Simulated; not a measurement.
# GeH4OF: molecular dynamics (part 1 of 3)

- system: GeH4OF, multiplicity 2
- method: UKS PBE/def2-mTZVP

It belongs to a series of runs on one base structure; here: dynamics from the highest image of the converged band.

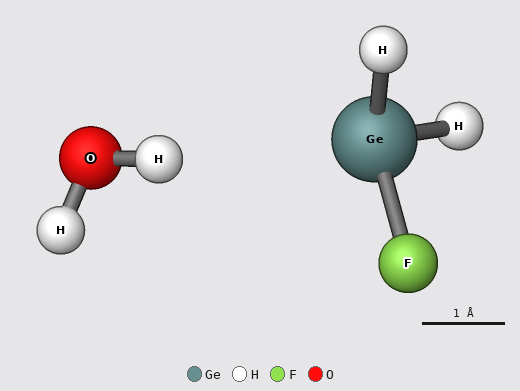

Fig. 1: The structure as given in the input (ball-and-stick view, seen at a tilt). Sticks mark near contacts. Bond lengths as drawn: F–Ge 1.77 Å, Ge–H 1.56 Å and H–O 0.98 Å.

**Input file**
```yaml
crystal:
  periodic: [false, false, false]
  atoms:
    - { symbol: Ge, position_ang: [-0.011083, 0.056858, -0.322251] }
    - { symbol: H, position_ang: [0.075312, -0.115161, 2.499968] }
    - { symbol: H, position_ang: [1.426564, 0.024882, -0.938044] }
    - { symbol: H, position_ang: [-0.889843, 1.246368, -0.829821] }
    - { symbol: F, position_ang: [-0.812616, -1.410941, -0.914652] }
    - { symbol: O, position_ang: [0.049351, 0.040328, 3.465838] }
    - { symbol: H, position_ang: [-0.411785, -0.749535, 3.804259] }
magnetization:
  spin_polarized: true
  initial_magnetization: 1
basis:
  gaussian: { orbitals: def2-mTZVP }
hamiltonian:
  xc: pbe
md:
  timestep: 0.5
  n_steps: 200
  ensemble: nve
  temperature: 100.0
  initial_velocities: maxwell_boltzmann
  seed: 10281
```

Machine: 2 threads of Arm Neoverse V2, 24 GiB of memory available, shared host.

Launch command:
```bash
dft run input.yaml --threads 2 --pin off --max-ram 3072MiB --backend cpu --events-out ev --progress --plain --runs-dir out
```

**The program's output**
```
Engine: dft, aarch64-unknown-linux-gnu
Functional definition: PBE
  parameter kappa = 0.804
  parameter beta = 0.06672455060314922
  exchange = pbe_x(kappa = kappa, mu = beta*pi^2/3)
  correlation = pbe_c(beta = beta)
814 factors; their error is unknown
mean field evaluation 1: about -61327.0591 eV, gradient 5.2e1 eV
mean field evaluation 2: about -61235.6517 eV, gradient 1.3e2 eV
mean field evaluation 4: about -61334.6378 eV, gradient 1.4e1 eV
mean field evaluation 8: about -61335.1973 eV, gradient 2.0e-1 eV
mean field evaluation 16: about -61335.1749 eV, gradient 1.7e-4 eV
mean field -61335.17490374 eV, -2254.0261032376 hartree, gradient 2.7e-5 eV, S^2 0.750929; 0 other end points of the search recorded, 0 dependent functions left out
the calculation of the forces begins
reference -61335.17493990 eV, -2254.0261045665 hartree; 27, 26 occupied and 64, 65 virtual orbitals, 814 factors
md step     0: t =     0.00 fs  T =   100.0 K  F+E_penalty+E_count = -61335.17490374 eV  E_kin = 0.064630 eV  conserved = -61335.11027374 eV  (30 SCF iters)
these checks for a lower state are left out or cut short: starts, cluster_reference, orbital_swaps, neighbouring_geometries, increment
814 factors; their error is unknown
mean field -61335.17416558 eV, -2254.0260761108 hartree, gradient 2.3e-5 eV, S^2 0.750927; 0 other end points of the search recorded, 0 dependent functions left out
the calculation of the forces begins
reference -61335.17420174 eV, -2254.0260774395 hartree; 27, 26 occupied and 64, 65 virtual orbitals, 814 factors
md step     1: t =     0.50 fs  T =    98.9 K  F+E_penalty+E_count = -61335.17416558 eV  E_kin = 0.063900 eV  conserved = -61335.11026533 eV  (31 SCF iters)
[... from here on the SCF iterations and repeated set-up lines of each step are left out, up to the last step ...]
md step     2: t =     1.00 fs  T =    96.2 K  F+E_penalty+E_count = -61335.17239277 eV  E_kin = 0.062147 eV  conserved = -61335.11024578 eV  (32 SCF iters)
md step     3: t =     1.50 fs  T =    92.3 K  F+E_penalty+E_count = -61335.16989493 eV  E_kin = 0.059674 eV  conserved = -61335.11022113 eV  (31 SCF iters)
md step     4: t =     2.00 fs  T =    88.0 K  F+E_penalty+E_count = -61335.16706279 eV  E_kin = 0.056865 eV  conserved = -61335.11019820 eV  (31 SCF iters)
md step     5: t =     2.50 fs  T =    83.7 K  F+E_penalty+E_count = -61335.16426177 eV  E_kin = 0.054080 eV  conserved = -61335.11018185 eV  (31 SCF iters)
md step     6: t =     3.00 fs  T =    79.8 K  F+E_penalty+E_count = -61335.16175621 eV  E_kin = 0.051583 eV  conserved = -61335.11017325 eV  (31 SCF iters)
md step     7: t =     3.50 fs  T =    76.6 K  F+E_penalty+E_count = -61335.15968944 eV  E_kin = 0.049519 eV  conserved = -61335.11017041 eV  (30 SCF iters)
md step     8: t =     4.00 fs  T =    74.2 K  F+E_penalty+E_count = -61335.15811367 eV  E_kin = 0.047944 eV  conserved = -61335.11016991 eV  (31 SCF iters)
md step     9: t =     4.50 fs  T =    72.5 K  F+E_penalty+E_count = -61335.15704089 eV  E_kin = 0.046871 eV  conserved = -61335.11016946 eV  (31 SCF iters)
md step    10: t =     5.00 fs  T =    71.7 K  F+E_penalty+E_count = -61335.15648008 eV  E_kin = 0.046311 eV  conserved = -61335.11016867 eV  (31 SCF iters)
md step    11: t =     5.50 fs  T =    71.6 K  F+E_penalty+E_count = -61335.15644271 eV  E_kin = 0.046273 eV  conserved = -61335.11016924 eV  (31 SCF iters)
md step    12: t =     6.00 fs  T =    72.3 K  F+E_penalty+E_count = -61335.15691702 eV  E_kin = 0.046743 eV  conserved = -61335.11017369 eV  (31 SCF iters)
md step    13: t =     6.50 fs  T =    73.7 K  F+E_penalty+E_count = -61335.15782892 eV  E_kin = 0.047645 eV  conserved = -61335.11018388 eV  (31 SCF iters)
md step    14: t =     7.00 fs  T =    75.5 K  F+E_penalty+E_count = -61335.15901280 eV  E_kin = 0.048813 eV  conserved = -61335.11019984 eV  (32 SCF iters)
md step    15: t =     7.50 fs  T =    77.4 K  F+E_penalty+E_count = -61335.16021144 eV  E_kin = 0.049992 eV  conserved = -61335.11021930 eV  (33 SCF iters)
md step    16: t =     8.00 fs  T =    78.7 K  F+E_penalty+E_count = -61335.16111335 eV  E_kin = 0.050876 eV  conserved = -61335.11023782 eV  (32 SCF iters)
md step    17: t =     8.50 fs  T =    79.2 K  F+E_penalty+E_count = -61335.16142294 eV  E_kin = 0.051173 eV  conserved = -61335.11024991 eV  (31 SCF iters)
md step    18: t =     9.00 fs  T =    78.4 K  F+E_penalty+E_count = -61335.16094491 eV  E_kin = 0.050693 eV  conserved = -61335.11025154 eV  (31 SCF iters)
md step    19: t =     9.50 fs  T =    76.5 K  F+E_penalty+E_count = -61335.15965141 eV  E_kin = 0.049410 eV  conserved = -61335.11024096 eV  (30 SCF iters)
md step    20: t =    10.00 fs  T =    73.5 K  F+E_penalty+E_count = -61335.15770537 eV  E_kin = 0.047485 eV  conserved = -61335.11022075 eV  (32 SCF iters)
md step    21: t =    10.50 fs  T =    70.0 K  F+E_penalty+E_count = -61335.15542025 eV  E_kin = 0.045223 eV  conserved = -61335.11019684 eV  (31 SCF iters)
md step    22: t =    11.00 fs  T =    66.5 K  F+E_penalty+E_count = -61335.15316674 eV  E_kin = 0.042990 eV  conserved = -61335.11017644 eV  (32 SCF iters)
md step    23: t =    11.50 fs  T =    63.6 K  F+E_penalty+E_count = -61335.15126121 eV  E_kin = 0.041096 eV  conserved = -61335.11016479 eV  (31 SCF iters)
md step    24: t =    12.00 fs  T =    61.5 K  F+E_penalty+E_count = -61335.14988455 eV  E_kin = 0.039722 eV  conserved = -61335.11016295 eV  (32 SCF iters)
md step    25: t =    12.50 fs  T =    60.2 K  F+E_penalty+E_count = -61335.14906543 eV  E_kin = 0.038898 eV  conserved = -61335.11016773 eV  (31 SCF iters)
md step    26: t =    13.00 fs  T =    59.7 K  F+E_penalty+E_count = -61335.14872859 eV  E_kin = 0.038555 eV  conserved = -61335.11017389 eV  (31 SCF iters)
md step    27: t =    13.50 fs  T =    59.7 K  F+E_penalty+E_count = -61335.14877535 eV  E_kin = 0.038598 eV  conserved = -61335.11017721 eV  (32 SCF iters)
md step    28: t =    14.00 fs  T =    60.3 K  F+E_penalty+E_count = -61335.14915004 eV  E_kin = 0.038974 eV  conserved = -61335.11017637 eV  (31 SCF iters)
md step    29: t =    14.50 fs  T =    61.4 K  F+E_penalty+E_count = -61335.14986037 eV  E_kin = 0.039687 eV  conserved = -61335.11017354 eV  (31 SCF iters)
md step    30: t =    15.00 fs  T =    63.1 K  F+E_penalty+E_count = -61335.15094601 eV  E_kin = 0.040773 eV  conserved = -61335.11017266 eV  (32 SCF iters)
md step    31: t =    15.50 fs  T =    65.4 K  F+E_penalty+E_count = -61335.15241775 eV  E_kin = 0.042240 eV  conserved = -61335.11017741 eV  (32 SCF iters)
md step    32: t =    16.00 fs  T =    68.1 K  F+E_penalty+E_count = -61335.15420060 eV  E_kin = 0.044011 eV  conserved = -61335.11018941 eV  (32 SCF iters)
md step    33: t =    16.50 fs  T =    71.0 K  F+E_penalty+E_count = -61335.15610998 eV  E_kin = 0.045903 eV  conserved = -61335.11020675 eV  (32 SCF iters)
md step    34: t =    17.00 fs  T =    73.7 K  F+E_penalty+E_count = -61335.15787816 eV  E_kin = 0.047653 eV  conserved = -61335.11022509 eV  (33 SCF iters)
md step    35: t =    17.50 fs  T =    75.8 K  F+E_penalty+E_count = -61335.15922331 eV  E_kin = 0.048985 eV  conserved = -61335.11023866 eV  (32 SCF iters)
md step    36: t =    18.00 fs  T =    76.9 K  F+E_penalty+E_count = -61335.15993941 eV  E_kin = 0.049697 eV  conserved = -61335.11024256 eV  (32 SCF iters)
md step    37: t =    18.50 fs  T =    77.0 K  F+E_penalty+E_count = -61335.15997195 eV  E_kin = 0.049737 eV  conserved = -61335.11023489 eV  (33 SCF iters)
md step    38: t =    19.00 fs  T =    76.2 K  F+E_penalty+E_count = -61335.15944604 eV  E_kin = 0.049228 eV  conserved = -61335.11021802 eV  (31 SCF iters)
md step    39: t =    19.50 fs  T =    74.9 K  F+E_penalty+E_count = -61335.15862948 eV  E_kin = 0.048432 eV  conserved = -61335.11019782 eV  (32 SCF iters)
md step    40: t =    20.00 fs  T =    73.7 K  F+E_penalty+E_count = -61335.15784104 eV  E_kin = 0.047660 eV  conserved = -61335.11018140 eV  (31 SCF iters)
md step    41: t =    20.50 fs  T =    73.0 K  F+E_penalty+E_count = -61335.15734057 eV  E_kin = 0.047167 eV  conserved = -61335.11017396 eV  (31 SCF iters)
md step    42: t =    21.00 fs  T =    72.8 K  F+E_penalty+E_count = -61335.15724873 eV  E_kin = 0.047072 eV  conserved = -61335.11017658 eV  (31 SCF iters)
md step    43: t =    21.50 fs  T =    73.3 K  F+E_penalty+E_count = -61335.15752985 eV  E_kin = 0.047344 eV  conserved = -61335.11018612 eV  (31 SCF iters)
md step    44: t =    22.00 fs  T =    74.0 K  F+E_penalty+E_count = -61335.15803953 eV  E_kin = 0.047842 eV  conserved = -61335.11019726 eV  (31 SCF iters)
md step    45: t =    22.50 fs  T =    74.9 K  F+E_penalty+E_count = -61335.15860656 eV  E_kin = 0.048401 eV  conserved = -61335.11020519 eV  (31 SCF iters)
md step    46: t =    23.00 fs  T =    75.7 K  F+E_penalty+E_count = -61335.15910717 eV  E_kin = 0.048899 eV  conserved = -61335.11020779 eV  (31 SCF iters)
md step    47: t =    23.50 fs  T =    76.3 K  F+E_penalty+E_count = -61335.15949931 eV  E_kin = 0.049293 eV  conserved = -61335.11020592 eV  (26 SCF iters)
md step    48: t =    24.00 fs  T =    76.8 K  F+E_penalty+E_count = -61335.15981015 eV  E_kin = 0.049608 eV  conserved = -61335.11020249 eV  (26 SCF iters)
md step    49: t =    24.50 fs  T =    77.2 K  F+E_penalty+E_count = -61335.16009103 eV  E_kin = 0.049890 eV  conserved = -61335.11020079 eV  (26 SCF iters)
md step    50: t =    25.00 fs  T =    77.6 K  F+E_penalty+E_count = -61335.16036628 eV  E_kin = 0.050163 eV  conserved = -61335.11020292 eV  (26 SCF iters)
md step    51: t =    25.50 fs  T =    78.0 K  F+E_penalty+E_count = -61335.16060081 eV  E_kin = 0.050392 eV  conserved = -61335.11020886 eV  (26 SCF iters)
md step    52: t =    26.00 fs  T =    78.1 K  F+E_penalty+E_count = -61335.16070108 eV  E_kin = 0.050485 eV  conserved = -61335.11021635 eV  (27 SCF iters)
md step    53: t =    26.50 fs  T =    77.9 K  F+E_penalty+E_count = -61335.16055044 eV  E_kin = 0.050329 eV  conserved = -61335.11022182 eV  (26 SCF iters)
md step    54: t =    27.00 fs  T =    77.1 K  F+E_penalty+E_count = -61335.16006558 eV  E_kin = 0.049844 eV  conserved = -61335.11022174 eV  (26 SCF iters)
md step    55: t =    27.50 fs  T =    75.9 K  F+E_penalty+E_count = -61335.15925064 eV  E_kin = 0.049036 eV  conserved = -61335.11021451 eV  (32 SCF iters)
md step    56: t =    28.00 fs  T =    74.3 K  F+E_penalty+E_count = -61335.15822182 eV  E_kin = 0.048020 eV  conserved = -61335.11020138 eV  (27 SCF iters)
md step    57: t =    28.50 fs  T =    72.7 K  F+E_penalty+E_count = -61335.15718507 eV  E_kin = 0.046998 eV  conserved = -61335.11018677 eV  (26 SCF iters)
md step    58: t =    29.00 fs  T =    71.5 K  F+E_penalty+E_count = -61335.15636718 eV  E_kin = 0.046191 eV  conserved = -61335.11017636 eV  (26 SCF iters)
md step    59: t =    29.50 fs  T =    70.8 K  F+E_penalty+E_count = -61335.15592711 eV  E_kin = 0.045753 eV  conserved = -61335.11017457 eV  (26 SCF iters)
md step    60: t =    30.00 fs  T =    70.7 K  F+E_penalty+E_count = -61335.15588807 eV  E_kin = 0.045706 eV  conserved = -61335.11018223 eV  (32 SCF iters)
md step    61: t =    30.50 fs  T =    71.1 K  F+E_penalty+E_count = -61335.15612562 eV  E_kin = 0.045930 eV  conserved = -61335.11019603 eV  (26 SCF iters)
md step    62: t =    31.00 fs  T =    71.5 K  F+E_penalty+E_count = -61335.15641907 eV  E_kin = 0.046209 eV  conserved = -61335.11021026 eV  (26 SCF iters)
md step    63: t =    31.50 fs  T =    71.7 K  F+E_penalty+E_count = -61335.15654050 eV  E_kin = 0.046321 eV  conserved = -61335.11021953 eV  (26 SCF iters)
md step    64: t =    32.00 fs  T =    71.4 K  F+E_penalty+E_count = -61335.15633818 eV  E_kin = 0.046117 eV  conserved = -61335.11022143 eV  (27 SCF iters)
md step    65: t =    32.50 fs  T =    70.5 K  F+E_penalty+E_count = -61335.15577648 eV  E_kin = 0.045560 eV  conserved = -61335.11021684 eV  (26 SCF iters)
md step    66: t =    33.00 fs  T =    69.2 K  F+E_penalty+E_count = -61335.15492245 eV  E_kin = 0.044713 eV  conserved = -61335.11020930 eV  (26 SCF iters)
md step    67: t =    33.50 fs  T =    67.6 K  F+E_penalty+E_count = -61335.15389259 eV  E_kin = 0.043690 eV  conserved = -61335.11020273 eV  (26 SCF iters)
md step    68: t =    34.00 fs  T =    65.9 K  F+E_penalty+E_count = -61335.15279175 eV  E_kin = 0.042592 eV  conserved = -61335.11019966 eV  (26 SCF iters)
md step    69: t =    34.50 fs  T =    64.2 K  F+E_penalty+E_count = -61335.15167266 eV  E_kin = 0.041472 eV  conserved = -61335.11020025 eV  (26 SCF iters)
md step    70: t =    35.00 fs  T =    62.4 K  F+E_penalty+E_count = -61335.15053265 eV  E_kin = 0.040330 eV  conserved = -61335.11020234 eV  (26 SCF iters)
md step    71: t =    35.50 fs  T =    60.6 K  F+E_penalty+E_count = -61335.14934647 eV  E_kin = 0.039144 eV  conserved = -61335.11020252 eV  (26 SCF iters)
md step    72: t =    36.00 fs  T =    58.7 K  F+E_penalty+E_count = -61335.14811854 eV  E_kin = 0.037921 eV  conserved = -61335.11019795 eV  (26 SCF iters)
md step    73: t =    36.50 fs  T =    56.8 K  F+E_penalty+E_count = -61335.14692750 eV  E_kin = 0.036740 eV  conserved = -61335.11018773 eV  (26 SCF iters)
md step    74: t =    37.00 fs  T =    55.3 K  F+E_penalty+E_count = -61335.14593778 eV  E_kin = 0.035764 eV  conserved = -61335.11017422 eV  (26 SCF iters)
md step    75: t =    37.50 fs  T =    54.5 K  F+E_penalty+E_count = -61335.14536239 eV  E_kin = 0.035200 eV  conserved = -61335.11016241 eV  (26 SCF iters)
md step    76: t =    38.00 fs  T =    54.5 K  F+E_penalty+E_count = -61335.14538505 eV  E_kin = 0.035227 eV  conserved = -61335.11015802 eV  (27 SCF iters)
md step    77: t =    38.50 fs  T =    55.6 K  F+E_penalty+E_count = -61335.14607215 eV  E_kin = 0.035907 eV  conserved = -61335.11016469 eV  (25 SCF iters)
md step    78: t =    39.00 fs  T =    57.5 K  F+E_penalty+E_count = -61335.14731730 eV  E_kin = 0.037135 eV  conserved = -61335.11018190 eV  (25 SCF iters)
md step    79: t =    39.50 fs  T =    59.8 K  F+E_penalty+E_count = -61335.14884997 eV  E_kin = 0.038645 eV  conserved = -61335.11020485 eV  (25 SCF iters)
md step    80: t =    40.00 fs  T =    62.0 K  F+E_penalty+E_count = -61335.15030971 eV  E_kin = 0.040083 eV  conserved = -61335.11022654 eV  (32 SCF iters)
md step    81: t =    40.50 fs  T =    63.6 K  F+E_penalty+E_count = -61335.15135456 eV  E_kin = 0.041114 eV  conserved = -61335.11024079 eV  (32 SCF iters)
md step    82: t =    41.00 fs  T =    64.2 K  F+E_penalty+E_count = -61335.15175762 eV  E_kin = 0.041513 eV  conserved = -61335.11024451 eV  (32 SCF iters)
md step    83: t =    41.50 fs  T =    63.8 K  F+E_penalty+E_count = -61335.15145575 eV  E_kin = 0.041217 eV  conserved = -61335.11023849 eV  (33 SCF iters)
md step    84: t =    42.00 fs  T =    62.4 K  F+E_penalty+E_count = -61335.15053944 eV  E_kin = 0.040313 eV  conserved = -61335.11022620 eV  (31 SCF iters)
md step    85: t =    42.50 fs  T =    60.3 K  F+E_penalty+E_count = -61335.14919942 eV  E_kin = 0.038987 eV  conserved = -61335.11021205 eV  (27 SCF iters)
md step    86: t =    43.00 fs  T =    58.0 K  F+E_penalty+E_count = -61335.14765753 eV  E_kin = 0.037458 eV  conserved = -61335.11019973 eV  (27 SCF iters)
md step    87: t =    43.50 fs  T =    55.6 K  F+E_penalty+E_count = -61335.14610902 eV  E_kin = 0.035918 eV  conserved = -61335.11019107 eV  (27 SCF iters)
md step    88: t =    44.00 fs  T =    53.4 K  F+E_penalty+E_count = -61335.14469346 eV  E_kin = 0.034508 eV  conserved = -61335.11018582 eV  (26 SCF iters)
md step    89: t =    44.50 fs  T =    51.5 K  F+E_penalty+E_count = -61335.14349823 eV  E_kin = 0.033316 eV  conserved = -61335.11018218 eV  (27 SCF iters)
md step    90: t =    45.00 fs  T =    50.1 K  F+E_penalty+E_count = -61335.14258614 eV  E_kin = 0.032408 eV  conserved = -61335.11017788 eV  (26 SCF iters)
md step    91: t =    45.50 fs  T =    49.3 K  F+E_penalty+E_count = -61335.14202971 eV  E_kin = 0.031858 eV  conserved = -61335.11017171 eV  (25 SCF iters)
md step    92: t =    46.00 fs  T =    49.1 K  F+E_penalty+E_count = -61335.14192991 eV  E_kin = 0.031766 eV  conserved = -61335.11016430 eV  (26 SCF iters)
md step    93: t =    46.50 fs  T =    49.9 K  F+E_penalty+E_count = -61335.14240372 eV  E_kin = 0.032245 eV  conserved = -61335.11015871 eV  (25 SCF iters)
md step    94: t =    47.00 fs  T =    51.6 K  F+E_penalty+E_count = -61335.14353685 eV  E_kin = 0.033378 eV  conserved = -61335.11015891 eV  (26 SCF iters)
md step    95: t =    47.50 fs  T =    54.4 K  F+E_penalty+E_count = -61335.14532118 eV  E_kin = 0.035153 eV  conserved = -61335.11016799 eV  (26 SCF iters)
md step    96: t =    48.00 fs  T =    57.9 K  F+E_penalty+E_count = -61335.14760856 eV  E_kin = 0.037423 eV  conserved = -61335.11018596 eV  (25 SCF iters)
md step    97: t =    48.50 fs  T =    61.7 K  F+E_penalty+E_count = -61335.15011220 eV  E_kin = 0.039903 eV  conserved = -61335.11020915 eV  (25 SCF iters)
md step    98: t =    49.00 fs  T =    65.3 K  F+E_penalty+E_count = -61335.15246438 eV  E_kin = 0.042233 eV  conserved = -61335.11023158 eV  (32 SCF iters)
md step    99: t =    49.50 fs  T =    68.2 K  F+E_penalty+E_count = -61335.15431002 eV  E_kin = 0.044063 eV  conserved = -61335.11024738 eV  (32 SCF iters)
md step   100: t =    50.00 fs  T =    69.9 K  F+E_penalty+E_count = -61335.15539788 eV  E_kin = 0.045145 eV  conserved = -61335.11025327 eV  (31 SCF iters)
md step   101: t =    50.50 fs  T =    70.2 K  F+E_penalty+E_count = -61335.15563320 eV  E_kin = 0.045384 eV  conserved = -61335.11024924 eV  (32 SCF iters)
md step   102: t =    51.00 fs  T =    69.4 K  F+E_penalty+E_count = -61335.15507829 eV  E_kin = 0.044840 eV  conserved = -61335.11023812 eV  (31 SCF iters)
md step   103: t =    51.50 fs  T =    67.6 K  F+E_penalty+E_count = -61335.15390970 eV  E_kin = 0.043686 eV  conserved = -61335.11022379 eV  (31 SCF iters)
md step   104: t =    52.00 fs  T =    65.2 K  F+E_penalty+E_count = -61335.15235688 eV  E_kin = 0.042147 eV  conserved = -61335.11020972 eV  (26 SCF iters)
md step   105: t =    52.50 fs  T =    62.6 K  F+E_penalty+E_count = -61335.15064699 eV  E_kin = 0.040449 eV  conserved = -61335.11019790 eV  (25 SCF iters)
md step   106: t =    53.00 fs  T =    60.0 K  F+E_penalty+E_count = -61335.14897235 eV  E_kin = 0.038784 eV  conserved = -61335.11018863 eV  (26 SCF iters)
md step   107: t =    53.50 fs  T =    57.7 K  F+E_penalty+E_count = -61335.14748515 eV  E_kin = 0.037304 eV  conserved = -61335.11018099 eV  (31 SCF iters)
```

Cost: the PBE/def2-mTZVP dynamics run behind this (7 atoms in its input) took 5.6 min of wall time on 2 threads of Arm Neoverse V2. The machine was shared with other jobs. The program was a development build.
